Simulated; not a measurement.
**Simulated STM of Co monolayer on Au(111), started ferromagnetic**

What would an STM show on Co monolayer on Au(111), started ferromagnetic at several biases?

Program: an electronic-structure code. Level of theory: plane-wave DFT, PBE, built-in PAW, in the first sound run; inputs show where later runs differ. Results are calculated unless marked as measured.

## (1) The structure

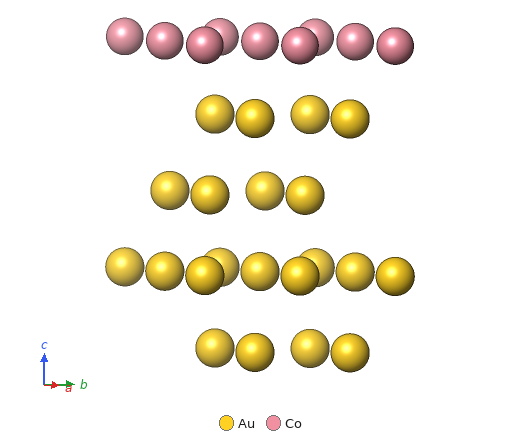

The starting structure, seen from the side, with the c axis up (gold yellow, cobalt pink). 1×2×1 cells are drawn. Some periodic images of atoms are drawn too.

The cell holds 10 atoms: 8 Au and 2 Co. Its edges and angles: a = 5.770 Å, b = 2.885 Å, c = 26.318 Å, α = 90.0°, β = 90.0°, γ = 60.0°. Vacuum lies along c.

## (2) Relaxation

The structure is relaxed first, because levels and dipoles at a surface follow the positions of the outer atoms.

input.yaml

```yaml
crystal:
  lattice:
    - [5.7699913345, 0.0, 0.0]
    - [1.4424978336, 2.4984795376, 0.0]
    - [0.0, 0.0, 26.3184333447]
  atoms:
    - { symbol: Au, position: [0.33333333, 0.66666667, 0.3229675524] }
    - { symbol: Au, position: [0.83333333, 0.66666667, 0.3229675524] }
    - { symbol: Au, position: [0.0, 0.0, 0.412470946] }
    - { symbol: Au, position: [0.5, 0.0, 0.412470946] }
    - { symbol: Au, position: [0.16666667, 0.33333333, 0.5019743396] }
    - { symbol: Au, position: [0.66666667, 0.33333333, 0.5019743396] }
    - { symbol: Au, position: [0.33333333, 0.66666667, 0.5914777332] }
    - { symbol: Au, position: [0.83333333, 0.66666667, 0.5914777332] }
    - { symbol: Co, position: [0.0, 0.0, 0.6770324476], spin: 3.0 }
    - { symbol: Co, position: [0.5, 0.0, 0.6770324476], spin: 3.0 }
magnetization:
  spin_polarized: true
kpoints:
  mp_grid: { grid: [6, 11, 1] }
hamiltonian:
  xc: pbe
scf:
  occupations: { method: fermi_dirac, width: 0.1 }
  convergence: { dr2_threshold: 1.0e-08 }
efield:
  axis: 3
  dipole_correction: true
  ramp_position: 0.97
  ramp_width: 0.06
relax:
  f_tol: 0.015
  max_steps: 90
  constraints: [{ sites: [0, 1, 2, 3] }]
output:
  write_potential: true
  write_density: true
  volumetric_format: npy
```

Run with:

```bash
> dft run input.yaml --threads 4 --pin off --max-ram 12288MiB --backend cpu --events-out ev --progress --plain --runs-dir out
```

Numbers of over 12 decimals in the logs are rounded to 6 here.

The program printed:

```text
Warning: crystal.symmetry: narrowed to the stabiliser of the k-point mesh — unitary ops 4 → 2; excluded 2 operations that carry a point of the 6×11×1 mesh (shift [0, 0, 0]) off the mesh (the run samples exactly the mesh kpoints.mp_grid names, as under crystal.symmetry.detect: false, and its converged state has the mesh's symmetry, not the crystal's; ε∞, the Born charges and the force constants of a linear response (`dielectric:` by the response, `phonons.method: dfpt`) are averaged over those of the crystal's operations that the state keeps within a tolerance, where `mesh_tensors`, `unaveraged_element` or `gamma_mean_max_change_ev_ang2` stands beside them; [rest of the remark cut]
Engine: dft, aarch64-unknown-linux-gnu
Pseudopotentials: kind: paw
Pseudopotential: Au, paw, valence charge 19, recommended cutoff 420 eV (normal), Au.paw
Pseudopotential: Co, paw, valence charge 17, recommended cutoff 420 eV (normal), Co.paw
Functional definition: PBE
  parameter kappa = 0.804
  parameter beta = 0.066725
  exchange = pbe_x(kappa = kappa, mu = beta*pi^2/3)
  correlation = pbe_c(beta = beta)
Crystal: 10 atoms, lattice volume = 379.412 Å³
Basis set: ecut = 420 eV, 7447 PW (Γ), exchange–correlation on 80×40×360 points (8 copies of the dense FFT grid, shifted against one another)
Bands: 116, of which v1, the nominal top of the filled ones, is band 93 counted from 1 (92 counted from 0)
Symmetry: 2 space group operations
k-points: 34 of 66 (time reversal used)
Non-local potential: Au, projectors of the file, l = 0: 3, l = 1: 2, l = 2: 2, l = 3: 1
Non-local potential: Co, projectors of the file, l = 0: 3, l = 1: 2, l = 2: 3, l = 3: 1
PAW form: soft (Blöchl's): semilocal exchange-correlation on the pseudo side does not see the compensation charge
PAW one-centre angular grid: Au, 590 points (default); XC on 64 Gauss nodes
PAW one-centre angular grid: Co, 590 points (default); XC on 64 Gauss nodes
Initial density: superposition of atomic densities (neutral atoms: chi_scale 0, normalization atom)
Starting moments: Σ|m| = 6 μB on 2 of 10 sites
Initial wavefunctions: pseudopotential atomic-orbital guess
Functional: x = pbe(κ = 0.804, μ = 0.219515), c = pbe(β = 0.066725)
SCF iter   1: F=—  HF=-115443.616604 eV  |F-HF|=—  |Δ(HF+E_count)|=         —  Δρ=3.88e-2 (↑2.50e-2 ↓3.88e-2)  dr2=4.47e1  dr2_m=1.17e0  M=4.243 μB ∫|m|=4.674 μB  β_m=1.00  ethr=3.10e-3  p=0.000 e·Å  D=3.65e-7 V/Å  ΔV_dip=-0.00 eV  dr2_dipole=1.27e1  V_vac-E_F(+/−)=4.61/4.61 eV  ⟨swp⟩=7.2  Hψ=32261  notcnv=0  defer=357
Mixer restart at iter 1: flushing history
efield: sawtooth ramp at fractional position 0.9700 (set: `efield.ramp_position`, or a place that a band, a saddle search or an elastic batch's reference lends), width 0.0600; the density the first Hamiltonian is built on has a dipole p = 0.000 e·Å; the dipole correction subtracts the counter field D = 3.65e-7 V/Å, which shifts the + side's vacuum level by -0.00 eV against the − side's; the planar-averaged density in the ramp window peaks in size at 8.7e-6 e/Å³
preconditioner: auto → LDOS  [metal: Δε(μ)=0.007 eV  Ē_g=8.315 eV  σ=0.100 eV  W_gap=0.02  n_scr=72 (ndim 8)  ℏωp=19.6 eV  f_vac=0.520  D(μ)=9.44/eV (n_scr^D=46)]
spin=Collinear: LDOS preconditioning applied to the charge; magnetization (m = ρ↑ − ρ↓) channel mixes plain (no charge-response kernel on spin).
SCF iter   2: F=—  HF=-115442.017048 eV  |F-HF|=—  |Δ(HF+E_count)|=    1.60e0  Δρ=1.66e-2 (↑1.60e-2 ↓1.66e-2)  dr2=1.79e1  dr2_m=3.91e-3  M=3.987 μB ∫|m|=4.736 μB  β_m=0.39  ethr=3.10e-3  p=0.007 e·Å  D=3.29e-3 V/Å  ΔV_dip=-0.09 eV  dr2_dipole=5.01e0  V_vac-E_F(+/−)=4.69/4.77 eV  ⟨swp⟩=2.1  Hψ=12600  notcnv=0  defer=697
density mixer auto → msr1: a metal under ldos (density of states about μ 1.27 of a free-electron gas's, 72 screened modes)
SCF iter   3: F=—  HF=-115442.171772 eV  |F-HF|=—  |Δ(HF+E_count)|=   1.55e-1  Δρ=1.38e-2 (↑1.38e-2 ↓7.22e-3)  dr2=1.53e0  dr2_m=3.22e-1  M=3.812 μB ∫|m|=4.770 μB  β_m=0.62  ethr=3.10e-3  p=0.010 e·Å  D=4.99e-3 V/Å  ΔV_dip=-0.13 eV  dr2_dipole=2.97e-1  V_vac-E_F(+/−)=4.79/4.92 eV  ⟨swp⟩=2.3  Hψ=12265  notcnv=0  defer=708
SCF iter   4: F=—  HF=-115442.839235 eV  |F-HF|=—  |Δ(HF+E_count)|=   6.67e-1  Δρ=3.25e-3 (↑1.66e-3 ↓3.25e-3)  dr2=9.80e-2  dr2_m=5.52e-3  M=3.814 μB ∫|m|=4.598 μB  β_m=0.61  ethr=8.22e-4  p=0.015 e·Å  D=6.99e-3 V/Å  ΔV_dip=-0.18 eV  dr2_dipole=2.38e-2  V_vac-E_F(+/−)=4.92/5.11 eV  ⟨swp⟩=2.2  Hψ=10334  notcnv=0  defer=712
SCF iter   5: F=—  HF=-115442.869262 eV  |F-HF|=—  |Δ(HF+E_count)|=         —  Δρ=2.32e-3 (↑2.32e-3 ↓2.13e-3)  dr2=1.59e-2  dr2_m=1.59e-2  M=3.754 μB ∫|m|=4.502 μB  β_m=0.61  ethr=5.27e-5  p=0.019 e·Å  D=9.28e-3 V/Å  ΔV_dip=-0.24 eV  dr2_dipole=2.76e-3  V_vac-E_F(+/−)=4.88/5.13 eV  ⟨swp⟩=2.1  Hψ=15269  notcnv=0  defer=711
SCF iter   6: F=—  HF=-115442.879369 eV  |F-HF|=—  |Δ(HF+E_count)|=   1.01e-2  Δρ=1.15e-3 (↑9.17e-4 ↓1.15e-3)  dr2=1.05e-3  dr2_m=3.34e-3  M=3.746 μB ∫|m|=4.467 μB  β_m=0.80  ethr=8.56e-6  p=0.020 e·Å  D=9.73e-3 V/Å  ΔV_dip=-0.26 eV  dr2_dipole=5.73e-6  V_vac-E_F(+/−)=4.87/5.13 eV  ⟨swp⟩=2.0  Hψ=11468  notcnv=0  defer=712
SCF iter   7: F=—  HF=-115442.884353 eV  |F-HF|=—  |Δ(HF+E_count)|=   4.98e-3  Δρ=6.27e-4 (↑6.27e-4 ↓4.56e-4)  dr2=5.91e-3  dr2_m=3.54e-4  M=3.744 μB ∫|m|=4.429 μB  β_m=0.66  ethr=5.67e-7  p=0.023 e·Å  D=1.08e-2 V/Å  ΔV_dip=-0.28 eV  dr2_dipole=1.02e-3  V_vac-E_F(+/−)=4.86/5.14 eV  ⟨swp⟩=3.0  Hψ=18599  notcnv=0  defer=712
SCF iter   8: F=—  HF=-115442.883432 eV  |F-HF|=—  |Δ(HF+E_count)|=   9.21e-4  Δρ=3.00e-4 (↑9.97e-5 ↓3.00e-4)  dr2=3.05e-4  dr2_m=8.97e-5  M=3.744 μB ∫|m|=4.420 μB  β_m=0.83  ethr=5.67e-7  p=0.023 e·Å  D=1.08e-2 V/Å  ΔV_dip=-0.28 eV  dr2_dipole=9.65e-5  V_vac-E_F(+/−)=4.86/5.14 eV  ⟨swp⟩=2.5  Hψ=14341  notcnv=0  defer=711
SCF iter   9: F=—  HF=-115442.883781 eV  |F-HF|=—  |Δ(HF+E_count)|=   3.49e-4  Δρ=1.85e-4 (↑1.13e-4 ↓1.85e-4)  dr2=3.13e-4  dr2_m=3.03e-5  M=3.745 μB ∫|m|=4.414 μB  β_m=0.82  ethr=1.64e-7  p=0.022 e·Å  D=1.03e-2 V/Å  ΔV_dip=-0.27 eV  dr2_dipole=2.69e-5  V_vac-E_F(+/−)=4.86/5.14 eV  ⟨swp⟩=2.4  Hψ=14195  notcnv=0  defer=711
SCF iter  10: F=—  HF=-115442.883888 eV  |F-HF|=—  |Δ(HF+E_count)|=   1.07e-4  Δρ=1.32e-4 (↑8.03e-5 ↓1.32e-4)  dr2=1.32e-4  dr2_m=2.46e-5  M=3.746 μB ∫|m|=4.415 μB  β_m=0.79  ethr=1.64e-7  p=0.021 e·Å  D=1.02e-2 V/Å  ΔV_dip=-0.27 eV  dr2_dipole=8.53e-8  V_vac-E_F(+/−)=4.87/5.14 eV  ⟨swp⟩=2.1  Hψ=13974  notcnv=0  defer=711
[...]
SCF iter   5: F=—  HF=-115443.070232 eV  |F-HF|=—  |Δ(HF+E_count)|=   2.60e-6  Δρ=1.08e-5 (↑1.08e-5 ↓1.04e-5)  dr2=1.04e-6  dr2_m=1.96e-7  M=3.722 μB ∫|m|=4.383 μB  β_m=0.65  ethr=1.83e-9  p=0.026 e·Å  D=1.26e-2 V/Å  ΔV_dip=-0.33 eV  dr2_dipole=1.36e-7  V_vac-E_F(+/−)=4.82/5.15 eV  ⟨swp⟩=2.7  Hψ=14722  notcnv=0  defer=719
SCF iter   6: F=—  HF=-115443.070233 eV  |F-HF|=—  |Δ(HF+E_count)|=   2.88e-7  Δρ=4.96e-6 (↑1.75e-6 ↓4.96e-6)  dr2=1.19e-7  dr2_m=2.14e-8  M=3.722 μB ∫|m|=4.383 μB  β_m=0.71  ethr=5.60e-10  p=0.027 e·Å  D=1.26e-2 V/Å  ΔV_dip=-0.33 eV  dr2_dipole=2.00e-8  V_vac-E_F(+/−)=4.82/5.15 eV  ⟨swp⟩=2.3  Hψ=11826  notcnv=0  defer=719
SCF iter   7: F=—  HF=-115443.070233 eV  |F-HF|=—  |Δ(HF+E_count)|=   1.03e-7  Δρ=3.63e-6 (↑2.16e-6 ↓3.63e-6)  dr2=6.04e-8  dr2_m=1.47e-8  M=3.722 μB ∫|m|=4.383 μB  β_m=0.71  ethr=6.38e-11  p=0.027 e·Å  D=1.26e-2 V/Å  ΔV_dip=-0.33 eV  dr2_dipole=8.40e-9  V_vac-E_F(+/−)=4.82/5.15 eV  ⟨swp⟩=2.6  Hψ=15237  notcnv=0  defer=719
SCF iter   8: F=—  HF=-115443.070233 eV  |F-HF|=—  |Δ(HF+E_count)|=   3.90e-8  Δρ=2.93e-6 (↑4.67e-7 ↓2.93e-6)  dr2=1.79e-8  dr2_m=7.83e-9  M=3.722 μB ∫|m|=4.383 μB  β_m=0.86  ethr=3.25e-11  p=0.027 e·Å  D=1.26e-2 V/Å  ΔV_dip=-0.33 eV  dr2_dipole=6.32e-9  V_vac-E_F(+/−)=4.82/5.15 eV  ⟨swp⟩=2.0  Hψ=12789  notcnv=0  defer=719
SCF iter   9: F=—  HF=-115443.070233 eV  |F-HF|=—  |Δ(HF+E_count)|=   3.82e-8  Δρ=2.04e-6 (↑7.35e-7 ↓2.04e-6)  dr2=4.38e-8  dr2_m=3.38e-9  M=3.721 μB ∫|m|=4.383 μB  β_m=0.83  ethr=9.62e-12  p=0.027 e·Å  D=1.26e-2 V/Å  ΔV_dip=-0.33 eV  dr2_dipole=1.59e-8  V_vac-E_F(+/−)=4.82/5.15 eV  ⟨swp⟩=2.8  Hψ=14245  notcnv=0  defer=719
SCF iter  10: F=—  HF=-115443.070233 eV  |F-HF|=—  |Δ(HF+E_count)|=   1.48e-8  Δρ=1.08e-6 (↑7.10e-7 ↓1.08e-6)  dr2=1.68e-8  dr2_m=1.10e-9  M=3.721 μB ∫|m|=4.383 μB  β_m=0.74  ethr=9.62e-12  p=0.026 e·Å  D=1.26e-2 V/Å  ΔV_dip=-0.33 eV  dr2_dipole=1.84e-9  V_vac-E_F(+/−)=4.82/5.15 eV  ⟨swp⟩=2.5  Hψ=14277  notcnv=0  defer=719
SCF iter  11: F=—  HF=-115443.070233 eV  |F-HF|=—  |Δ(HF+E_count)|=   3.43e-9  Δρ=6.29e-7 (↑5.12e-7 ↓6.29e-7)  dr2=1.84e-9  dr2_m=5.61e-10  M=3.721 μB ∫|m|=4.383 μB  β_m=0.76  ethr=9.02e-12  p=0.026 e·Å  D=1.26e-2 V/Å  ΔV_dip=-0.33 eV  dr2_dipole=1.03e-10  V_vac-E_F(+/−)=4.82/5.15 eV  ⟨swp⟩=2.1  Hψ=13776  notcnv=0  defer=719
SCF iter  12: F=—  HF=-115443.070233 eV  |F-HF|=—  |Δ(HF+E_count)|=   1.44e-9  Δρ=1.60e-6 (↑1.39e-7 ↓1.60e-6)  dr2=1.68e-8  dr2_m=2.42e-9  M=3.721 μB ∫|m|=4.383 μB  β_m=0.88  ethr=1.00e-12  p=0.026 e·Å  D=1.26e-2 V/Å  ΔV_dip=-0.33 eV  dr2_dipole=4.88e-9  V_vac-E_F(+/−)=4.82/5.15 eV  ⟨swp⟩=3.3  Hψ=15537  notcnv=0  defer=719
SCF iter  13: F=-115443.070233 eV  HF=-115443.070233 eV  |F-HF|=2.62e-9  |Δ(HF+E_count)|=   2.17e-9  Δρ=5.21e-7 (↑2.17e-7 ↓5.21e-7)  dr2=3.33e-9  dr2_m=1.75e-10  M=3.721 μB ∫|m|=4.383 μB  ethr=1.00e-12  p=0.026 e·Å  D=1.26e-2 V/Å  ΔV_dip=-0.33 eV  dr2_dipole=6.72e-10  V_vac-E_F(+/−)=4.82/5.15 eV  ⟨swp⟩=6.0  Hψ=46801  notcnv=0
SCF 4 converged in 13 iterations: F = -115443.070233 eV  dr2 = 3.33e-9
relax step   4: F+E_penalty+E_count = -115443.07023294 eV  Δ(F+E_penalty+E_count) = -2.169e-4 eV  max|allowed force component| = 2.146e-3 eV/Å  Δτ_max = 0.0101 Å  (13 SCF iters, accepted)
NSCF: frozen V_eff on 34 k-points
the band table was solved once a step of the walk had ended and its energy, with any forces and stress, was formed, with the checks that follow a solve (41800 applications of the Hamiltonian). They found nothing against the state; the energy, forces and stress were not computed again (output.eigenvalues in the input reference)
WARN: The output density's exchange-correlation potential varies sharply where the density is thin. Do not read a vacuum level from v_tot or v_xc, or from such a field of the output density. On a cell that repeats whose density bears no net charge and no dipole along the vacuum's axis use v_es (v_loc + v_h of the components); under efield.dipole_correction with no amplitude use v_es + v_field, which holds any externa [...]
SCF converged after 13 iterations
Magnetization: 3.7215 μB (94.8607 up, 91.1393 down)
Absolute magnetization: 4.3880 μB (∫|ρ↑−ρ↓|, with the PAW one-centre terms)
Spin contamination: 0.3407 ħ² per cell (⟨S²⟩ above its minimum at these occupations)
Per-site moments (μB) at R_I (Å): [(-0.00361123, 1.190061), (-0.00361123, 1.190061), (-0.00267606, 1.190061), (-0.00267606, 1.190061), (-0.00873873, 1.190061), (-0.00873873, 1.190061), (0.017773, 1.101161), (0.017773, 1.101161), (1.975201, 1.101161), (1.975201, 1.101161)]
Free energy (F): -115443.070233 eV
Harris-Foulkes:  -115443.070233 eV  (|F-HF|=2.62e-9)
Internal energy: -115442.798669 eV  (E = F + TS)
E sigma→0 (E₀):  -115442.934451 eV
Entropy (-TS):   -0.271564 eV (-27.156 meV/atom)
Fermi energy:    5.638997 eV
Dipole field:    D = 0.012659 V/Å  (p = 0.026543 e·Å, saw-weighted, corrected)
Work function:   Φ+ = 4.8188 eV   Φ− = 5.1519 eV
Levels:          The Fermi level and band energies are counted from a zero that moves with the ramp; work functions are not
--- Per-component energies (eV) ---
  E_band       = -4832.661030
  E_kinetic    = 5727.702668
  E_local      = -320313.335731  (includes V_loc(G=0)·N_el)
  E_nonlocal   = 1517.750372
  E_hartree    = 157358.072833
  E_xc         = -2131.847617
  E_vxc        = -2598.149789  (∫ρ·V_xc dr)
  E_paw        = -80691.890948  (= ΣΔE_a)
  E_vpaw       = -3882.757298  (= ΣTr[D̂ρ^β])
  E_aug_tail   = 0.011706  (compensation charges beyond the density's cutoff)
  E_efield     = 0.000168  (sawtooth field / dipole correction)
  E_vefield    = -0.020708  (∫n·V_field dr)
  E_ewald      = 123090.737880
  E_smearing   = -0.271564  (= −TS)
  E_closure    = -0.000000  (closes the sum)
  Σ components = -115443.070233   (vs F -115443.070233, Δ=0.00e0)
--- Forces (eV/Å), atoms counted from 1 ---
  atom   1  Au    -0.00284039     0.00236698    -0.49175289
  atom   2  Au    -0.00284039     0.00236698    -0.49175289
  atom   3  Au     0.00426758    -0.00603960     0.49112351
  atom   4  Au     0.00426758    -0.00603960     0.49112351
  atom   5  Au    -0.00044836     0.00049889     0.00119851
  atom   6  Au    -0.00044836     0.00049889     0.00119851
  atom   7  Au    -0.00062686     0.00188377     0.00158028
  atom   8  Au    -0.00062686     0.00188377     0.00158028
  atom   9  Co    -0.00034892     0.00128164    -0.00214604
  atom  10  Co    -0.00034892     0.00128164    -0.00214604
  max |Σ_I F_I| component: 1.66e-5 eV/Å
--- Band table (eV; the first three rows and the last of 68) ---
  k-point 0 ↑: bands = [... 89 lower, 4.0053, 4.0070, 4.0083, 4.1560, 4.3886, 4.8421, 5.4094, 5.8091, ... 19 higher]
  k-point 1 ↑: bands = [... 89 lower, 3.9567, 3.9664, 4.0156, 4.0551, 4.2638, 5.2922, 5.4810, 5.9090, ... 19 higher]
  k-point 2 ↑: bands = [... 89 lower, 3.8728, 3.9828, 4.0429, 4.1652, 4.5327, 5.5027, 5.8423, 6.0533, ... 19 higher]
  k-point 33 ↓: bands = [... 89 lower, 5.6728, 5.6825, 5.9158, 6.4376, 6.5341, 7.0519, 7.5111, 7.9249, ... 19 higher]
--- Relaxed structure (4 steps of the walk, 4 accepted, 0 SCFs on fresh bases) ---
  F+E_penalty+E_count = -115443.07023294 eV   max|allowed force component| = 2.146e-3 eV/Å
  atoms:
    - { symbol: Au, position: [0.333333, 0.66666667, 0.322968] }
    - { symbol: Au, position: [0.833333, 0.66666667, 0.322968] }
    - { symbol: Au, position: [0.0, 0.0, 0.412471] }
    - { symbol: Au, position: [0.500000, 0.0, 0.412471] }
    - { symbol: Au, position: [0.165288, 0.336415, 0.505937] }
    - { symbol: Au, position: [0.665288, 0.336415, 0.505937] }
    - { symbol: Au, position: [0.329993, 0.674717, 0.599933] }
    - { symbol: Au, position: [0.829993, 0.674717, 0.599933] }
    - { symbol: Co, position: [-0.00318363, 0.00795147, 0.679220] }
    - { symbol: Co, position: [0.496816, 0.00795147, 0.679220] }
```

Elapsed: 10 min, on 4 threads of Arm Neoverse V2, shared host; peak memory 2.5 GiB.

Relaxation path:

| step | energy less that of the first step (eV) | largest force component (eV/Å) |
| --- | --- | --- |
| 1 | 0.0000 | 0.9847 |
| 2 | -0.1708 | 0.2481 |
| 3 | -0.1861 | 0.0265 |
| 4 | -0.1863 | 0.0021 |

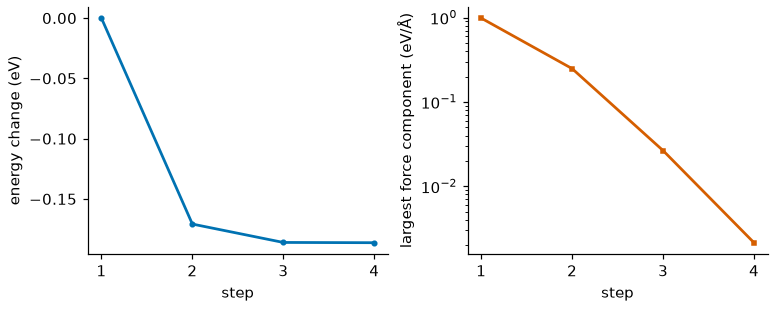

Energy and largest force along the relaxation.

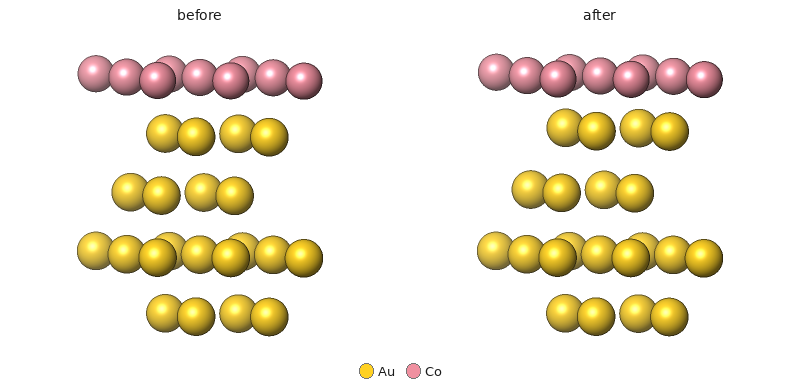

Before and after, at one scale.

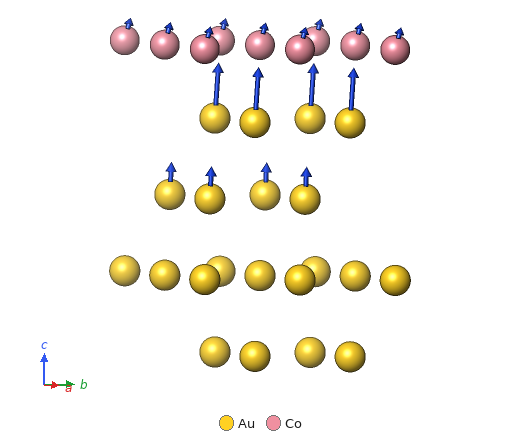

Displacements in the relaxation, exaggerated; the longest in the cell stands for 0.22 Å. 1×2×1 cells are drawn. Some periodic images of atoms are drawn too.

The atoms that moved most (Å):

| atom | dx | dy | dz | length |
| --- | --- | --- | --- | --- |
| Au8 | -0.008 | 0.020 | 0.223 | 0.224 |
| Au7 | -0.008 | 0.020 | 0.223 | 0.224 |
| Au6 | -0.004 | 0.008 | 0.104 | 0.105 |
| Au5 | -0.004 | 0.008 | 0.104 | 0.105 |
| Co10 | -0.007 | 0.020 | 0.058 | 0.061 |
| Co9 | -0.007 | 0.020 | 0.058 | 0.061 |

Numbers from this step:

```yaml
energy_at_zero_smearing: -115442.9345 eV
total_moment: 3.721 μB
work_function_upper_face: 4.819 eV
work_function_lower_face: 5.152 eV
dipole_along_the_normal: 0.02654 e·Å
step_between_the_vacuum_levels: -0.3332 eV
```

Site moment by atom:

| atom | site moment (μB) |
| --- | --- |
| Au1 | 0.00 |
| Au2 | 0.00 |
| Au3 | 0.00 |
| Au4 | 0.00 |
| Au5 | -0.01 |
| Au6 | -0.01 |
| Au7 | 0.02 |
| Au8 | 0.02 |
| Co9 | 1.98 |
| Co10 | 1.98 |

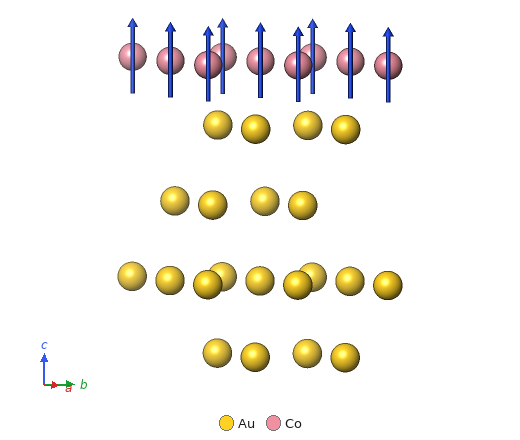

Site moment as arrows, the longest 1.98 μB. Up and down stand for the sign. Arrows give size and sign along the axis of quantisation, drawn up and down the page. 1×2×1 cells are drawn. Some periodic images of atoms are drawn too.

The relaxation took 4 steps and lowered the energy by 0.19 eV; the largest force on the free atoms ends at 0.0021 eV/Å.

The work function of the upper face is 4.82 eV.

(Part 1 of 3 ends here.)

[Logs are printed without paths, hosts, clocks, repeated set-up lines and the standing remarks that a program may print on its own settings, such as how far it seeks lower states.]

[Hosts, paths, dates, database ids (printed as entryN), source tags and the programs' standing remarks are cut or masked in the printed files.]
